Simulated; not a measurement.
# CHClFGe: geometry relaxation

- system: CHClFGe, multiplicity 2
- method: B3LYP/def2-SVP, UKS

Figures and captions count atoms from 1; the log counts them from 0 in places.

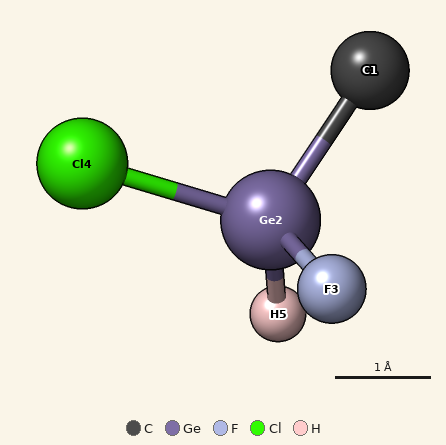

Figure 1. The structure as given in the input (ball-and-stick view, seen at a tilt; atoms are numbered from 1 in the order of the input). Sticks mark near contacts. Bond lengths as drawn: Cl–Ge 2.11 Å, C–Ge 1.91 Å, F–Ge 1.72 Å and Ge–H 1.52 Å.

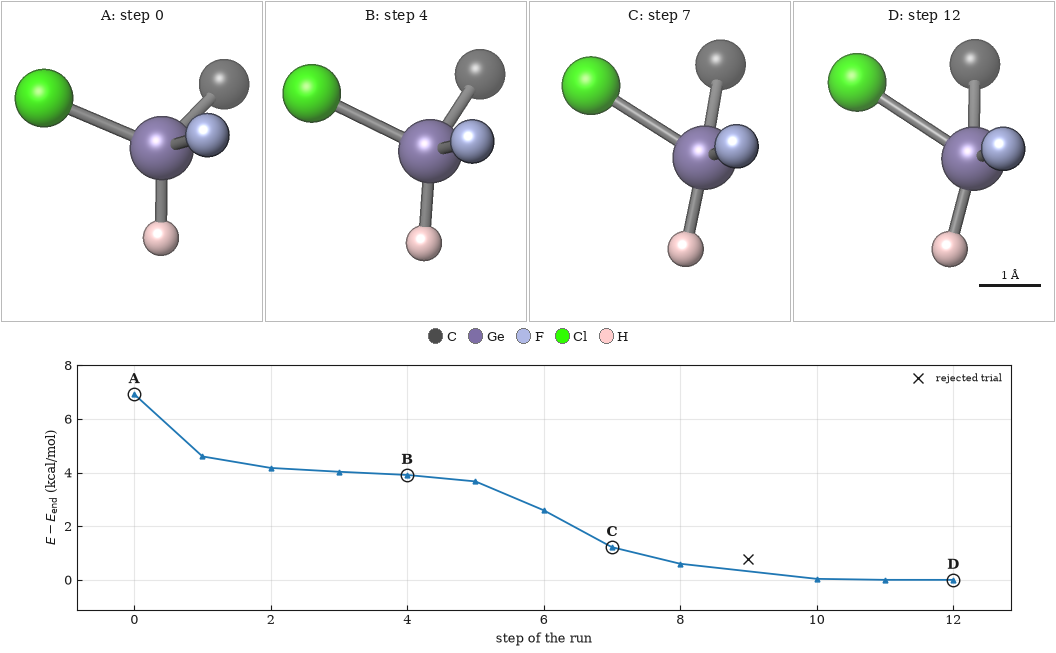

Figure 2. Frames of the relaxation (ball-and-stick view, seen at a tilt) above the curves, on which the letters mark them (the first geometry is step 0 here and step 1 in the log).

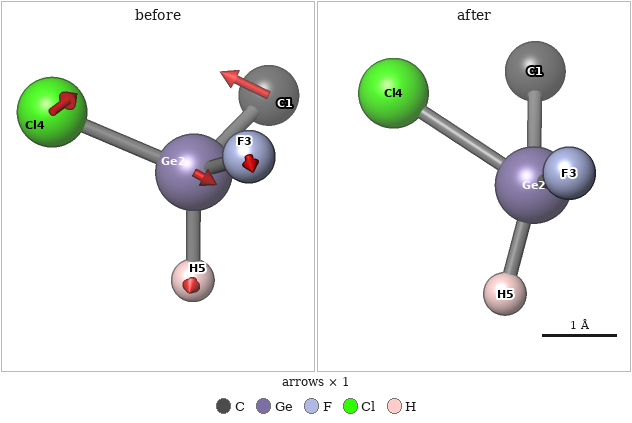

Figure 3. Before (left) and after (right) the relaxation, at one scale (ball-and-stick view, seen at a tilt). The red arrows give the displacements, at true length. After 12 geometry steps the energy has fallen by 6.92 kcal/mol. The largest force component goes from 1.1 to 0.0037 eV/Å. The line search rejected the trial step at point 9 (counted from 0) and went back. The largest move after the best rigid fit is that of C1, 0.75 Å. Largest moves by element: C 0.75 Å, Cl 0.61 Å, Ge 0.37 Å, H 0.31 Å, F 0.28 Å. Among the contacts that change: Ge2–Cl4 2.113 → 2.318 Å, C1–Ge2 1.913 → 1.970 Å, Ge2–F3 1.718 → 1.745 Å, Ge2–H5 1.520 → 1.545 Å. Among the angles that change: C1–Ge2–Cl4 108.2° → 59.5°, C1–Ge2–H5 113.0° → 135.7°, C1–Ge2–F3 105.5° → 120.6°. (Atoms are counted from 1 in the order of the input.)

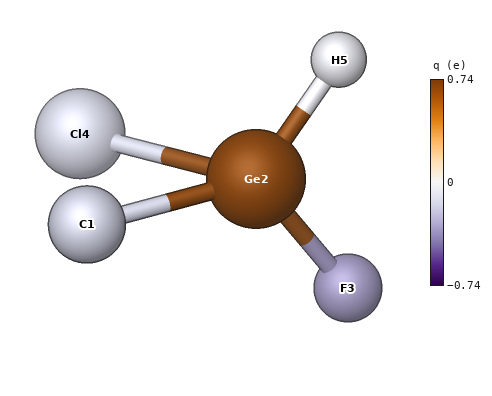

Figure 4. Mulliken charges, as the colour of each atom (ball-and-stick view, seen at a tilt; atoms are numbered from 1 in the order of the input). By element: C −0.15, Ge +0.70, F −0.36, Cl −0.15 and H −0.05 e.

The input and output of the run follow.

### The input
```yaml
crystal:
  periodic: [false, false, false]
  atoms:
    - symbol: C
      position_ang: [-0.544000, -1.267300, 0.040100]
    - symbol: Ge
      position_ang: [0.237100, 0.477900, 0.107700]
    - symbol: F
      position_ang: [1.896000, 0.253800, -0.276600]
    - symbol: Cl
      position_ang: [-0.627600, 1.648100, -1.423900]
    - symbol: H
      position_ang: [0.117300, 1.130400, 1.475800]
basis:
  gaussian:
    orbitals: def2-SVP
magnetization:
  spin_polarized: true
  initial_magnetization: 1
hamiltonian:
  xc: {name: B3LYP}
relax: {}
```

Run as:
```bash
dft run molecule.yaml --threads 1 --pin off --max-ram 3480MiB --events-out events.jsonl --progress --plain --runs-dir runs
```

### Output
```
The last accepted step is kept in runs//last_step.txt (removed where the run ends without a failure and the disk answers)
Functional definition: B3LYP
  name "B3LYP"
  parameter a0 = 0.2
  parameter ax = 0.72
  parameter ac = 0.81
  exchange = (1 - a0 - ax)*slater_x + ax*b88_x + a0*exact_x
  correlation = (1 - ac)*vwn_rpa_c + ac*lyp_c
864 factors; integrals over basis functions are off by at most 3.0e-4 eV
mean field evaluation 1: about -72792.1366 eV, gradient 2.7e1 eV
mean field evaluation 2: about -72786.7793 eV, gradient 5.0e1 eV
mean field evaluation 4: about -72794.4197 eV, gradient 1.9e0 eV
mean field evaluation 8: about -72794.4437 eV, gradient 7.3e-2 eV
mean field evaluation 16: about -72794.4438 eV, gradient 4.0e-3 eV
mean field evaluation 32: about -72792.1087 eV, gradient 8.9e0 eV
mean field evaluation 64: about -72794.0122 eV, gradient 3.0e0 eV
mean field -72794.54731567 eV, -2675.1502719347 hartree, gradient 2.0e-7 eV, S^2 1.206284; 6 other end points of the search recorded, 0 dependent functions left out
the calculation of the forces begins
reference -72794.54751642 eV, -2675.1502793120 hartree; 33, 32 occupied and 50, 51 virtual orbitals, 864 factors
relax step   1: F+E_penalty+E_count = -72794.54731567 eV  Δ(F+E_penalty+E_count) = +0.000e0 eV  max|allowed force component| = 1.143e0 eV/Å  Δτ_max = 0.0000 Å  (357 SCF iters, accepted)
these checks for a lower state are left out or cut short: starts, cluster_reference, orbital_swaps, neighbouring_geometries, increment
864 factors; integrals over basis functions are off by at most 3.2e-4 eV
mean field -72794.64789501 eV, -2675.1539681573 hartree, gradient 5.1e-6 eV, S^2 1.150645; 1 other end points of the search recorded, 0 dependent functions left out
[... from here on the field's lines of each further geometry are left out, up to the last ...]
relax step   2: F+E_penalty+E_count = -72794.64789501 eV  Δ(F+E_penalty+E_count) = -1.006e-1 eV  max|allowed force component| = 4.157e-1 eV/Å  Δτ_max = 0.0849 Å  (144 SCF iters, accepted)
relax step   3: F+E_penalty+E_count = -72794.66647080 eV  Δ(F+E_penalty+E_count) = -1.858e-2 eV  max|allowed force component| = 6.791e-2 eV/Å  Δτ_max = 0.0524 Å  (192 SCF iters, accepted)
relax step   4: F+E_penalty+E_count = -72794.67265687 eV  Δ(F+E_penalty+E_count) = -6.186e-3 eV  max|allowed force component| = 1.443e-1 eV/Å  Δτ_max = 0.0615 Å  (184 SCF iters, accepted)
relax step   5: F+E_penalty+E_count = -72794.67781803 eV  Δ(F+E_penalty+E_count) = -5.161e-3 eV  max|allowed force component| = 1.925e-1 eV/Å  Δτ_max = 0.0761 Å  (139 SCF iters, accepted)
relax step   6: F+E_penalty+E_count = -72794.68827762 eV  Δ(F+E_penalty+E_count) = -1.046e-2 eV  max|allowed force component| = 2.060e-1 eV/Å  Δτ_max = 0.1050 Å  (173 SCF iters, accepted)
relax step   7: F+E_penalty+E_count = -72794.73491752 eV  Δ(F+E_penalty+E_count) = -4.664e-2 eV  max|allowed force component| = 5.114e-1 eV/Å  Δτ_max = 0.1684 Å  (71 SCF iters, accepted)
relax step   8: F+E_penalty+E_count = -72794.79458462 eV  Δ(F+E_penalty+E_count) = -5.967e-2 eV  max|allowed force component| = 5.031e-1 eV/Å  Δτ_max = 0.1442 Å  (42 SCF iters, accepted)
relax step   9: F+E_penalty+E_count = -72794.82137922 eV  Δ(F+E_penalty+E_count) = -2.679e-2 eV  max|allowed force component| = 5.015e-1 eV/Å  Δτ_max = 0.1949 Å  (42 SCF iters, accepted)
relax step  10: F+E_penalty+E_count = -72794.81387319 eV  Δ(F+E_penalty+E_count) = +7.506e-3 eV  max|allowed force component| = 5.580e-1 eV/Å  Δτ_max = 0.0682 Å  (40 SCF iters, rejected (line search))
relax step  11: F+E_penalty+E_count = -72794.84579118 eV  Δ(F+E_penalty+E_count) = -2.441e-2 eV  max|allowed force component| = 8.535e-2 eV/Å  Δτ_max = 0.0332 Å  (40 SCF iters, accepted)
relax step  12: F+E_penalty+E_count = -72794.84740211 eV  Δ(F+E_penalty+E_count) = -1.611e-3 eV  max|allowed force component| = 1.168e-2 eV/Å  Δτ_max = 0.0191 Å  (39 SCF iters, accepted)
the calculation of the forces begins
reference -72794.84764879 eV, -2675.1613089732 hartree; 33, 32 occupied and 50, 51 virtual orbitals, 864 factors
relax step  13: F+E_penalty+E_count = -72794.84744911 eV  Δ(F+E_penalty+E_count) = -4.699e-5 eV  max|allowed force component| = 3.708e-3 eV/Å  Δτ_max = 0.0039 Å  (30 SCF iters, accepted)
864 factors; integrals over basis functions are off by at most 3.7e-4 eV
mean field evaluation 256: about -72794.8474 eV, gradient 6.0e-2 eV
mean field -72794.84744911 eV, -2675.1613016349 hartree, gradient 2.6e-5 eV, S^2 0.754406; 1 other end points of the search recorded, 0 dependent functions left out
the calculation of the forces begins
reference -72794.84764879 eV, -2675.1613089732 hartree; 33, 32 occupied and 50, 51 virtual orbitals, 864 factors
Total energy: -72794.84764879 eV, -2675.1613089732 hartree
Atom 0 at    -0.853164    -0.894798    -0.509690 Å, force    -0.002019    -0.000713    -0.000903 eV/Å
Atom 1 at     0.415948     0.317621     0.385496 Å, force     0.003264     0.003708     0.001029 eV/Å
Atom 2 at     2.087063     0.380190    -0.113409 Å, force     0.000881    -0.000903     0.000058 eV/Å
Atom 3 at    -0.903898     1.078900    -1.360803 Å, force    -0.000673    -0.000731     0.000298 eV/Å
Atom 4 at     0.332850     1.360988     1.521506 Å, force    -0.001454    -0.001362    -0.000483 eV/Å
Dipole moment:     0.017464     0.226200     0.480262 e Å
```

### Trajectory as extended XYZ (Å, eV, eV/Å), 13 frames, from step=1 to step=13
```
5
Properties=species:S:1:pos:R:3:forces:R:3 step=1 energy=-72794.54732
C    -0.5440   -1.2673    0.0401   -0.6961  -1.1434  -0.0746
Ge    0.2371    0.4779    0.1077    0.0365   0.2728   0.6204
F     1.8960    0.2538   -0.2766    0.9270   0.1340  -0.1456
Cl   -0.6276    1.6481   -1.4239   -0.3528   0.5062  -0.6488
H     0.1173    1.1304    1.4758    0.0854   0.2304   0.2486
5
Properties=species:S:1:pos:R:3:forces:R:3 step=2 energy=-72794.64790
C    -0.6089   -1.3205    0.0275   -0.2735  -0.4107  -0.0763
Ge    0.2405    0.4434    0.1202    0.0801   0.4157   0.1726
F     1.9274    0.3106   -0.2652    0.2896  -0.0135  -0.0333
Cl   -0.6302    1.6549   -1.4390   -0.1045   0.0027  -0.0942
H     0.1501    1.1544    1.4796    0.0082   0.0058   0.0312
5
Properties=species:S:1:pos:R:3:forces:R:3 step=3 energy=-72794.66647
C    -0.6487   -1.3204   -0.0067   -0.0274   0.0019  -0.0606
Ge    0.2575    0.4498    0.1306    0.0378   0.0494   0.0679
F     1.9568    0.3233   -0.2464   -0.0198   0.0006  -0.0012
Cl   -0.6582    1.6249   -1.4463   -0.0003  -0.0647   0.0343
H     0.1714    1.1652    1.4919    0.0096   0.0127  -0.0404
5
Properties=species:S:1:pos:R:3:forces:R:3 step=4 energy=-72794.67266
C    -0.6761   -1.3063   -0.0599    0.0654   0.1443  -0.0177
Ge    0.2706    0.4477    0.1574    0.0154  -0.0918  -0.0090
F     1.9684    0.3305   -0.2394   -0.0801  -0.0076   0.0456
Cl   -0.6744    1.5774   -1.4376   -0.0200  -0.0372   0.0235
H     0.1903    1.1936    1.5026    0.0193  -0.0076  -0.0424
5
Properties=species:S:1:pos:R:3:forces:R:3 step=5 energy=-72794.67782
C    -0.6959   -1.2718   -0.1248    0.0798   0.1745   0.0082
Ge    0.2873    0.4483    0.1779   -0.0323  -0.1925   0.0302
F     1.9858    0.3229   -0.2101   -0.0668   0.0288  -0.0036
Cl   -0.7155    1.5211   -1.4263    0.0132  -0.0128  -0.0003
H     0.2171    1.2223    1.5064    0.0060   0.0020  -0.0345
5
Properties=species:S:1:pos:R:3:forces:R:3 step=6 energy=-72794.68828
C    -0.7297   -1.2180   -0.2084    0.0582   0.2024   0.0041
Ge    0.3069    0.4362    0.2193   -0.0275  -0.2060   0.0345
F     1.9991    0.3326   -0.1941    0.0029   0.0288   0.0000
Cl   -0.7452    1.4351   -1.4123   -0.0310  -0.0302  -0.0233
H     0.2477    1.2571    1.5185   -0.0026   0.0050  -0.0153
5
Properties=species:S:1:pos:R:3:forces:R:3 step=7 energy=-72794.73492
C    -0.7911   -1.1252   -0.3348    0.2053   0.5114   0.0562
Ge    0.3449    0.4140    0.2800   -0.1034  -0.4741   0.0453
F     2.0304    0.3512   -0.1687   -0.0029   0.0465   0.0094
Cl   -0.7936    1.2969   -1.3878   -0.0982  -0.0873  -0.0734
H     0.2882    1.3060    1.5344   -0.0009   0.0035  -0.0375
5
Properties=species:S:1:pos:R:3:forces:R:3 step=8 energy=-72794.79458
C    -0.8417   -1.0271   -0.4277    0.2758   0.5031   0.1188
Ge    0.3774    0.3701    0.3369   -0.0409  -0.4011   0.0179
F     2.0527    0.3775   -0.1599   -0.0480   0.0022   0.0677
Cl   -0.8170    1.1815   -1.3613   -0.2031  -0.0601  -0.1730
H     0.3075    1.3408    1.5351    0.0163  -0.0440  -0.0314
5
Properties=species:S:1:pos:R:3:forces:R:3 step=9 energy=-72794.82138
C    -0.8800   -0.8683   -0.5340    0.2644  -0.0737   0.3199
Ge    0.4192    0.3318    0.3913    0.0439  -0.5015   0.1425
F     2.0903    0.3896   -0.1232   -0.1074   0.0492   0.0353
Cl   -0.8909    1.0297   -1.3575   -0.2029   0.4870  -0.3940
H     0.3402    1.3601    1.5466    0.0020   0.0391  -0.1038
5
Properties=species:S:1:pos:R:3:forces:R:3 step=10 energy=-72794.81387 accepted=F
C    -0.8649   -0.8859   -0.5185    0.0365   0.2325  -0.0686
Ge    0.4331    0.2794    0.4326   -0.2499   0.3223  -0.5580
F     2.0849    0.3977   -0.1242   -0.0356  -0.0696   0.1015
Cl   -0.9144    1.0798   -1.3954    0.2343  -0.4213   0.5061
H     0.3401    1.3719    1.5285    0.0147  -0.0639   0.0189
5
Properties=species:S:1:pos:R:3:forces:R:3 step=11 energy=-72794.84579
C    -0.8639   -0.8798   -0.5172    0.0438  -0.0353   0.0540
Ge    0.4189    0.3135    0.3946   -0.0105  -0.0313   0.0030
F     2.0855    0.3891   -0.1188   -0.0046  -0.0053   0.0167
Cl   -0.8997    1.0600   -1.3678   -0.0251   0.0853  -0.0309
H     0.3380    1.3601    1.5323   -0.0035  -0.0135  -0.0427
5
Properties=species:S:1:pos:R:3:forces:R:3 step=12 energy=-72794.84740
C    -0.8535   -0.8934   -0.5113    0.0054   0.0038   0.0062
Ge    0.4162    0.3183    0.3857   -0.0067  -0.0045  -0.0004
F     2.0879    0.3799   -0.1118   -0.0023   0.0016  -0.0032
Cl   -0.9067    1.0770   -1.3628    0.0086   0.0026   0.0092
H     0.3349    1.3611    1.5233   -0.0050  -0.0036  -0.0117
5
Properties=species:S:1:pos:R:3:forces:R:3 step=13 energy=-72794.84745
C    -0.8532   -0.8948   -0.5097   -0.0020  -0.0007  -0.0009
Ge    0.4159    0.3176    0.3855    0.0033   0.0037   0.0010
F     2.0871    0.3802   -0.1134    0.0009  -0.0009   0.0001
Cl   -0.9039    1.0789   -1.3608   -0.0007  -0.0007   0.0003
H     0.3328    1.3610    1.5215   -0.0015  -0.0014  -0.0005
```

### Key numbers

```tsv
quantity	value
outcome	converged
total energy	−2675.161309 hartree
basis functions	83
largest force	0.005 eV/Å
⟨S²⟩	0.754
SCF solution under orbital rotations	stable
dipole moment	2.55 D
hardware	1 thread of Arm Neoverse V2, 24 GiB of memory available, shared host
wall time	2.4 min
peak memory	0.29 GiB
```
